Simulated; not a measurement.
# Nudged elastic band of AlBNH7O

- system: AlBNH7O
- method: RKS BLYP-D4/6-31G*

It belongs to a series of runs on one base structure; here: band between the two ends. Figures and captions count atoms from 1; the log counts them from 0 in places.

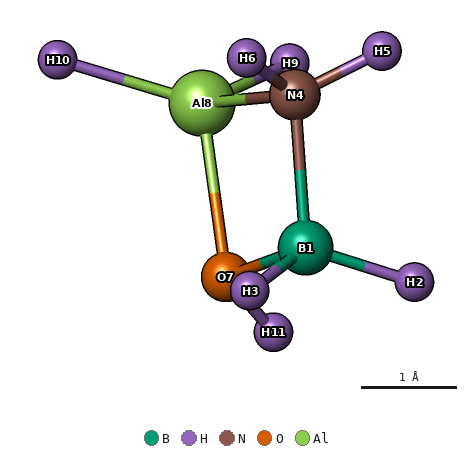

Fig. 1: The structure as given in the input (ball-and-stick view, seen at an oblique angle; atoms are numbered from 1 in the order of the input). Sticks mark near contacts.

**Input file**
```yaml
crystal:
  periodic: [false, false, false]
  atoms:
    - { symbol: B, position_ang: [-0.065953, 0.233733, 0.183563] }
    - { symbol: H, position_ang: [-0.253496, -0.756637, 0.85637] }
    - { symbol: H, position_ang: [0.987909, 0.307734, -0.403462] }
    - { symbol: "N", position_ang: [-1.305501, 0.502586, -0.816428] }
    - { symbol: H, position_ang: [-1.988069, -0.26393, -0.812792] }
    - { symbol: H, position_ang: [-1.012831, 0.64546, -1.789338] }
    - { symbol: O, position_ang: [-0.24921, 1.53326, 1.10838] }
    - { symbol: Al, position_ang: [-1.822059, 2.118261, 0.221802] }
    - { symbol: H, position_ang: [-3.113539, 1.863193, 1.13007] }
    - { symbol: H, position_ang: [-1.594524, 3.463426, -0.602573] }
    - { symbol: H, position_ang: [-0.28343, 1.293912, 2.054708] }
basis:
  gaussian: { orbitals: "6-31G*" }
hamiltonian:
  xc: blyp
  dispersion: d4
neb:
  order_check: false
  images: 4
  f_tol: 0.05
  max_iterations: 60
  climbing: false
  final_atoms:
    - { symbol: B, position_ang: [-0.68589475, 0.17871989, -0.64590307] }
    - { symbol: H, position_ang: [0.30986634, 1.27943587, 3.02220389] }
    - { symbol: H, position_ang: [0.16335962, -0.41703644, -0.02367662] }
    - { symbol: "N", position_ang: [-1.00555075, -0.26288749, -1.95108532] }
    - { symbol: H, position_ang: [-0.5495153, -1.06082815, -2.38603618] }
    - { symbol: H, position_ang: [-1.70832327, 0.18659654, -2.53705334] }
    - { symbol: O, position_ang: [-1.31762983, 1.25918604, -0.08606725] }
    - { symbol: Al, position_ang: [-1.87449117, 2.56203063, 0.86560202] }
    - { symbol: H, position_ang: [-3.14441985, 2.3179575, 1.79272675] }
    - { symbol: H, position_ang: [-1.13525613, 3.96390626, 0.71920476] }
    - { symbol: H, position_ang: [0.24715209, 0.93391736, 2.36038435] }
  initial_path:
    images:
      - { positions_ang: [[-0.065953, 0.233733, 0.183563], [-0.253496, -0.756637, 0.85637], [0.987909, 0.307734, -0.403462], [-1.305501, 0.502586, -0.816428], [-1.988069, -0.26393, -0.812792], [-1.012831, 0.64546, -1.789338], [-0.24921, 1.53326, 1.10838], [-1.822059, 2.118261, 0.221802], [-3.113539, 1.863193, 1.13007], [-1.594524, 3.463426, -0.602573], [-0.28343, 1.293912, 2.054708]] }
      - { positions_ang: [[-0.03740141, 0.14070741, 0.13207166], [-0.17477612, -0.44395404, 1.1511802], [1.0163801, 0.18253303, -0.44130855], [-1.30510687, 0.29575049, -0.79927207], [-1.98289897, -0.49079271, -0.76337051], [-1.219602, 0.70382145, -1.64333871], [-0.24288856, 1.56689893, 0.88894335], [-1.78445397, 2.29209666, 0.2595408], [-3.04853826, 1.87686973, 0.51937062], [-1.68265336, 3.68935596, -0.03533763], [-0.23876359, 1.12771111, 1.86182084]] }
      - { positions_ang: [[-0.00884981, 0.04768182, 0.08058031], [-0.09605623, -0.13127108, 1.44599041], [1.0448512, 0.05733205, -0.4791551], [-1.30471275, 0.08891498, -0.78211613], [-1.97772894, -0.71765542, -0.71394901], [-1.426373, 0.76218289, -1.49733943], [-0.23656712, 1.60053786, 0.6695067], [-1.74684893, 2.46593232, 0.29727961], [-2.98353753, 1.89054646, -0.09132877], [-1.77078272, 3.91528592, 0.53189774], [-0.19409717, 0.96151021, 1.66893368]] }
      - { positions_ang: [[-0.13283816, 0.0366792, -0.0853129], [0.01661624, 0.27594349, 1.87915718], [0.87994132, -0.08762203, -0.40319803], [-1.2447227, -0.06417972, -1.0090476], [-1.6900182, -0.87703505, -1.02859785], [-1.56547145, 0.6704102, -1.6468825], [-0.45025109, 1.54572306, 0.43061725], [-1.75733537, 2.55468624, 0.42603961], [-2.9897137, 1.98149936, 0.04120258], [-1.67892914, 4.01538197, 0.79625329], [-0.08798075, 0.88951129, 1.73006895]] }
      - { positions_ang: [[-0.40936646, 0.10769954, -0.36560798], [0.16324129, 0.77768968, 2.45068054], [0.52165047, -0.25232924, -0.21343732], [-1.12513672, -0.16353361, -1.48006646], [-1.11976675, -0.9689316, -1.70731701], [-1.63689736, 0.42850337, -2.09196792], [-0.88394046, 1.40245455, 0.172275], [-1.81591327, 2.55835844, 0.64582082], [-3.06706678, 2.14972843, 0.91696467], [-1.40709264, 3.98964411, 0.75772902], [0.07958567, 0.91171432, 2.04522665]] }
      - { positions_ang: [[-0.68589475, 0.17871989, -0.64590307], [0.30986634, 1.27943587, 3.02220389], [0.16335962, -0.41703644, -0.02367662], [-1.00555075, -0.26288749, -1.95108532], [-0.5495153, -1.06082815, -2.38603618], [-1.70832327, 0.18659654, -2.53705334], [-1.31762983, 1.25918604, -0.08606725], [-1.87449117, 2.56203063, 0.86560202], [-3.14441985, 2.3179575, 1.79272675], [-1.13525613, 3.96390626, 0.71920476], [0.24715209, 0.93391736, 2.36038435]] }
```

Machine: 1 thread of Arm Neoverse V2, 24 GiB of memory available, shared host.

Run as:
```bash
dft run input.yaml --threads 1 --pin off --max-ram 2048MiB --backend cpu --events-out ev --progress --plain --runs-dir out
```

**The program's output**
```
Engine: dft, aarch64-unknown-linux-gnu
Functional definition: BLYP
  parameter beta = 0.0042
  parameter a = 0.04918
  parameter b = 0.132
  parameter c = 0.2533
  parameter d = 0.349
  exchange = b88_x(beta = beta)
  correlation = lyp_c(a = a, b = b, c = c, d = d)
984 factors; their error is unknown
mean field evaluation 1: about -10914.5538 eV, gradient 7.3e1 eV
mean field evaluation 2: about -10885.8067 eV, gradient 1.4e2 eV
mean field evaluation 4: about -10924.7066 eV, gradient 8.7e0 eV
mean field evaluation 8: about -10924.8029 eV, gradient 2.3e-1 eV
mean field evaluation 16: about -10924.8030 eV, gradient 1.3e-5 eV
mean field -10924.80303722 eV, -401.4791065203 hartree, gradient 1.3e-5 eV, S^2 0.000000; 0 other end points of the search recorded, 0 dependent functions left out
the calculation of the forces begins
reference -10924.80340926 eV, -401.4791201925 hartree; 20, 20 occupied and 58, 58 virtual orbitals, 984 factors
984 factors; their error is unknown
mean field evaluation 32: about -10924.8282 eV, gradient 3.6e-5 eV
mean field -10924.82823301 eV, -401.4800324485 hartree, gradient 3.6e-5 eV, S^2 0.000000; 0 other end points of the search recorded, 0 dependent functions left out
[... from here on the field's lines of each further geometry are left out, up to the last ...]
NEB iter   1: max|band force component| = 3.549e1 eV/Å  barrier→ = 7.9235 eV  barrier← = 7.8550 eV  Δτ_max = 0.2000 Å  (159 SCF iters)
NEB iter   2: max|band force component| = 5.440e0 eV/Å  barrier→ = 3.1883 eV  barrier← = 3.1198 eV  Δτ_max = 0.2000 Å  (133 SCF iters)
NEB iter   3: max|band force component| = 2.431e0 eV/Å  barrier→ = 3.0002 eV  barrier← = 2.9317 eV  Δτ_max = 0.2000 Å  (120 SCF iters)
NEB iter   4: max|band force component| = 1.116e0 eV/Å  barrier→ = 2.9014 eV  barrier← = 2.8329 eV  Δτ_max = 0.2000 Å  (115 SCF iters)
NEB iter   5: max|band force component| = 2.395e0 eV/Å  barrier→ = 2.7252 eV  barrier← = 2.6567 eV  Δτ_max = 0.1014 Å  (111 SCF iters)
NEB iter   6: max|band force component| = 7.472e-1 eV/Å  barrier→ = 2.5017 eV  barrier← = 2.4332 eV  Δτ_max = 0.2000 Å  (115 SCF iters)
NEB iter   7: max|band force component| = 6.135e-1 eV/Å  barrier→ = 2.1950 eV  barrier← = 2.1265 eV  Δτ_max = 0.1001 Å  (116 SCF iters)
NEB iter   8: max|band force component| = 4.116e-1 eV/Å  barrier→ = 2.0467 eV  barrier← = 1.9782 eV  Δτ_max = 0.1008 Å  (115 SCF iters)
NEB iter   9: max|band force component| = 3.329e-1 eV/Å  barrier→ = 1.9279 eV  barrier← = 1.8594 eV  Δτ_max = 0.0998 Å  (112 SCF iters)
NEB iter  10: max|band force component| = 6.626e-1 eV/Å  barrier→ = 1.8396 eV  barrier← = 1.7710 eV  Δτ_max = 0.0499 Å  (110 SCF iters)
NEB iter  11: max|band force component| = 4.381e-1 eV/Å  barrier→ = 1.7920 eV  barrier← = 1.7235 eV  Δτ_max = 0.1001 Å  (118 SCF iters)
NEB iter  12: max|band force component| = 3.617e-1 eV/Å  barrier→ = 1.6846 eV  barrier← = 1.6160 eV  Δτ_max = 0.1003 Å  (113 SCF iters)
NEB iter  13: max|band force component| = 2.892e-1 eV/Å  barrier→ = 1.5762 eV  barrier← = 1.5077 eV  Δτ_max = 0.1001 Å  (114 SCF iters)
NEB iter  14: max|band force component| = 4.035e-1 eV/Å  barrier→ = 1.4671 eV  barrier← = 1.3985 eV  Δτ_max = 0.0501 Å  (115 SCF iters)
NEB iter  15: max|band force component| = 3.212e-1 eV/Å  barrier→ = 1.4129 eV  barrier← = 1.3444 eV  Δτ_max = 0.0501 Å  (117 SCF iters)
NEB iter  16: max|band force component| = 2.379e-1 eV/Å  barrier→ = 1.3674 eV  barrier← = 1.2989 eV  Δτ_max = 0.1004 Å  (116 SCF iters)
NEB iter  17: max|band force component| = 1.962e-1 eV/Å  barrier→ = 1.3103 eV  barrier← = 1.2417 eV  Δτ_max = 0.1001 Å  (113 SCF iters)
NEB iter  18: max|band force component| = 1.571e-1 eV/Å  barrier→ = 1.2945 eV  barrier← = 1.2260 eV  Δτ_max = 0.0998 Å  (114 SCF iters)
NEB iter  19: max|band force component| = 1.682e-1 eV/Å  barrier→ = 1.2939 eV  barrier← = 1.2254 eV  Δτ_max = 0.0500 Å  (116 SCF iters)
NEB iter  20: max|band force component| = 9.279e-2 eV/Å  barrier→ = 1.2911 eV  barrier← = 1.2226 eV  Δτ_max = 0.0500 Å  (117 SCF iters)
NEB iter  21: max|band force component| = 7.573e-2 eV/Å  barrier→ = 1.2907 eV  barrier← = 1.2222 eV  Δτ_max = 0.0502 Å  (118 SCF iters)
NEB iter  22: max|band force component| = 2.557e-1 eV/Å  barrier→ = 1.2973 eV  barrier← = 1.2288 eV  Δτ_max = 0.0250 Å  (115 SCF iters)
NEB iter  23: max|band force component| = 8.098e-2 eV/Å  barrier→ = 1.2899 eV  barrier← = 1.2214 eV  Δτ_max = 0.0500 Å  (121 SCF iters)
NEB iter  24: max|band force component| = 7.569e-2 eV/Å  barrier→ = 1.2890 eV  barrier← = 1.2204 eV  Δτ_max = 0.0221 Å  (118 SCF iters)
NEB iter  25: max|band force component| = 7.683e-2 eV/Å  barrier→ = 1.2884 eV  barrier← = 1.2199 eV  Δτ_max = 0.0111 Å  (119 SCF iters)
NEB iter  26: max|band force component| = 6.565e-2 eV/Å  barrier→ = 1.2881 eV  barrier← = 1.2196 eV  Δτ_max = 0.0111 Å  (115 SCF iters)
the calculation of the forces begins
reference -10924.75562132 eV, -401.4773640182 hartree; 20, 20 occupied and 58, 58 virtual orbitals, 984 factors
984 factors; their error is unknown
mean field evaluation 896: about -10923.6433 eV, gradient 1.2e-5 eV
mean field -10923.64330068 eV, -401.4364869886 hartree, gradient 1.2e-5 eV, S^2 0.000000; 1 other end points of the search recorded, 0 dependent functions left out
the calculation of the forces begins
reference -10923.64369028 eV, -401.4365013062 hartree; 20, 20 occupied and 58, 58 virtual orbitals, 984 factors
NEB iter  27: max|band force component| = 3.620e-2 eV/Å  barrier→ = 1.2877 eV  barrier← = 1.2192 eV  Δτ_max = 0.0000 Å  (232 SCF iters)
```

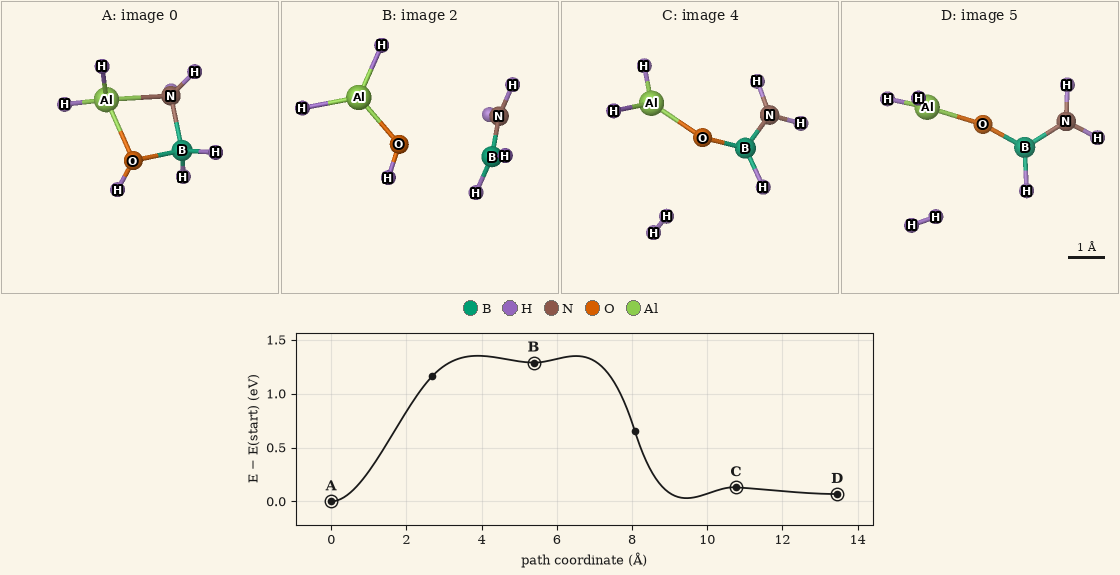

Fig. 2: Images of the last band (counted from 0; ball-and-stick, seen at a tilt) above the energy along the path; the line is a cubic interpolation that uses the forces. The highest image is number 2, 1.288 eV above the start and 1.219 eV above the end; the end lies 0.069 eV above the start. The path is 13.45 Å long. The band converged in 27 iterations.

```
Total energy: -10923.95371343 eV, -401.4478944469 hartree
Atom 0 at     0.015957    -0.437164    -0.189487 Å, force     0.004422     0.014519    -0.006532 eV/Å
Atom 1 at     0.182215    -0.741379     0.963819 Å, force    -0.001164    -0.003904     0.006490 eV/Å
Atom 2 at     0.878655     0.080545    -0.847101 Å, force    -0.004260    -0.007104     0.005789 eV/Å
Atom 3 at    -1.184591    -0.809100    -0.817320 Å, force    -0.000454    -0.007145     0.000273 eV/Å
Atom 4 at    -1.954395    -1.270794    -0.335007 Å, force    -0.002044     0.005772    -0.000477 eV/Å
Atom 5 at    -1.395030    -0.596578    -1.791392 Å, force    -0.002167    -0.000145    -0.000704 eV/Å
Atom 6 at    -0.555629     2.078486     0.838376 Å, force     0.002698     0.001110    -0.012429 eV/Å
Atom 7 at    -1.836579     3.218602     0.619902 Å, force    -0.002330     0.001262    -0.000142 eV/Å
Atom 8 at    -2.559455     3.172429    -0.793535 Å, force     0.001750     0.001015    -0.002165 eV/Å
Atom 9 at    -2.213405     4.234442     1.795553 Å, force    -0.002141    -0.010927     0.003709 eV/Å
Atom 10 at    -0.078446     2.011509     1.686491 Å, force     0.005690     0.005547     0.006188 eV/Å
Dipole moment:    -0.319814     0.037179     0.102673 e Å
this run last wrote the band of iteration 27 to [file]
```

**The last band as extended XYZ (Å, eV, eV/Å)**
```
11
Properties=species:S:1:pos:R:3:forces:R:3 image=0 energy=-10925.24104
B    -0.0660    0.2337    0.1836    0.0016  -0.0232  -0.0220
H    -0.2535   -0.7566    0.8564    0.0045   0.0113  -0.0009
H     0.9879    0.3077   -0.4035   -0.0134   0.0067   0.0214
N    -1.3055    0.5026   -0.8164   -0.0070  -0.0047   0.0123
H    -1.9881   -0.2639   -0.8128    0.0041   0.0066  -0.0040
H    -1.0128    0.6455   -1.7893    0.0015   0.0066   0.0073
O    -0.2492    1.5333    1.1084    0.0012   0.0033  -0.0072
Al   -1.8221    2.1183    0.2218    0.0193  -0.0046  -0.0066
H    -3.1135    1.8632    1.1301   -0.0033  -0.0025   0.0067
H    -1.5945    3.4634   -0.6026   -0.0027  -0.0016   0.0010
H    -0.2834    1.2939    2.0547   -0.0058   0.0021  -0.0082
11
Properties=species:S:1:pos:R:3:forces:R:3 image=1 energy=-10924.07813
B    -0.0323    0.1242    0.1406    0.0046   0.1279   0.1096
H     0.0872   -0.8466    0.8548   -0.0303  -0.0260  -0.0058
H     0.9200    0.4004   -0.5622    0.0044   0.0416   0.0636
N    -1.3746    0.2121   -0.6544   -0.0538   0.1811   0.0184
H    -2.0555   -0.5111   -0.3830   -0.0384   0.1439   0.0054
H    -1.2819    0.1304   -1.6739    0.0184   0.1340   0.0247
O    -0.4160    1.3982    1.0685    0.0302  -0.1071   0.0258
Al   -1.8602    2.2148    0.2334    0.0127  -0.1778  -0.0792
H    -3.2610    2.3149   -0.5365   -0.1211  -0.1575   0.0338
H    -1.6471    3.6435    0.9932    0.1179  -0.1029  -0.1771
H     0.2206    1.8603    1.6498    0.0554  -0.0573  -0.0192
11
Properties=species:S:1:pos:R:3:forces:R:3 image=2 energy=-10923.95332
B     0.0160   -0.4372   -0.1895    0.0044   0.0145  -0.0065
H     0.1822   -0.7414    0.9638   -0.0012  -0.0039   0.0065
H     0.8787    0.0805   -0.8471   -0.0043  -0.0071   0.0058
N    -1.1846   -0.8091   -0.8173   -0.0005  -0.0071   0.0003
H    -1.9544   -1.2708   -0.3350   -0.0020   0.0058  -0.0005
H    -1.3950   -0.5966   -1.7914   -0.0022  -0.0001  -0.0007
O    -0.5556    2.0785    0.8384    0.0027   0.0011  -0.0124
Al   -1.8366    3.2186    0.6199   -0.0023   0.0013  -0.0001
H    -2.5595    3.1724   -0.7935    0.0018   0.0010  -0.0022
H    -2.2134    4.2344    1.7956   -0.0021  -0.0109   0.0037
H    -0.0784    2.0115    1.6865    0.0057   0.0055   0.0062
11
Properties=species:S:1:pos:R:3:forces:R:3 image=3 energy=-10924.58432
B    -0.3029    0.4338   -0.4099   -0.2241   0.5307  -0.1094
H     0.2719    0.0422    1.8094    0.0408   0.4942   0.5650
H     0.8590    0.1195   -0.4637   -0.0016  -0.0204   0.2558
N    -1.2872   -0.5015   -0.8475   -0.0553   0.1821   0.0144
H    -1.1805   -1.5090   -0.8569    0.4650  -0.1460  -0.2945
H    -2.1386   -0.2198   -1.3196   -0.4698   0.2059   0.3151
O    -0.6564    1.7091    0.0439   -0.0459  -0.2192  -0.5261
Al   -1.7897    2.9731    0.3475    0.0216  -0.1296  -0.2000
H    -2.7490    3.3191   -0.8675   -0.1008   0.0906  -0.0845
H    -1.8994    3.7915    1.7265    0.2119  -0.2421  -0.0949
H     0.1721    0.7829    1.9680    0.1583  -0.7462   0.1592
11
Properties=species:S:1:pos:R:3:forces:R:3 image=4 energy=-10925.11042
B    -0.2827    0.4992   -0.6729    0.0060  -0.0039   0.0059
H     0.1652    0.3148    2.9674   -0.0017   0.0049   0.0159
H     0.8272    0.0459   -0.5310   -0.0010  -0.0004  -0.0052
N    -1.2278   -0.2623   -1.4005    0.0010   0.0028  -0.0071
H    -0.9981   -1.1736   -1.7903    0.0001   0.0024  -0.0104
H    -2.1919    0.0250   -1.5680   -0.0015   0.0041  -0.0020
O    -0.5801    1.7338   -0.1258   -0.0100  -0.0063   0.0009
Al   -1.8313    2.7452    0.4806    0.0054   0.0044  -0.0113
H    -3.3376    2.2165    0.4854   -0.0047  -0.0126   0.0148
H    -1.4022    4.1818    1.0037    0.0073   0.0041  -0.0054
H     0.1586    0.6146    2.2818   -0.0008   0.0006   0.0040
11
Properties=species:S:1:pos:R:3:forces:R:3 image=5 energy=-10925.17252
B    -0.6859    0.1787   -0.6459    0.0029   0.0066  -0.0062
H     0.3099    1.2794    3.0222   -0.0002   0.0025   0.0031
H     0.1634   -0.4170   -0.0237   -0.0004  -0.0029   0.0036
N    -1.0056   -0.2629   -1.9511   -0.0038  -0.0025  -0.0080
H    -0.5495   -1.0608   -2.3860   -0.0020   0.0020   0.0036
H    -1.7083    0.1866   -2.5371    0.0025  -0.0016   0.0021
O    -1.3176    1.2592   -0.0861    0.0011  -0.0016   0.0060
Al   -1.8745    2.5620    0.8656    0.0003   0.0006  -0.0052
H    -3.1444    2.3180    1.7927   -0.0013  -0.0012   0.0015
H    -1.1353    3.9639    0.7192    0.0001   0.0001   0.0014
H     0.2472    0.9339    2.3604    0.0009  -0.0020  -0.0018
```

**Results in brief**

```tsv
quantity	value
outcome	converged
highest image above the start	1.288 eV
highest image above the end	1.219 eV
wall time	4.3 min
peak memory	0.12 GiB
```

Whether the highest image is a saddle point, and of what order, was not checked.
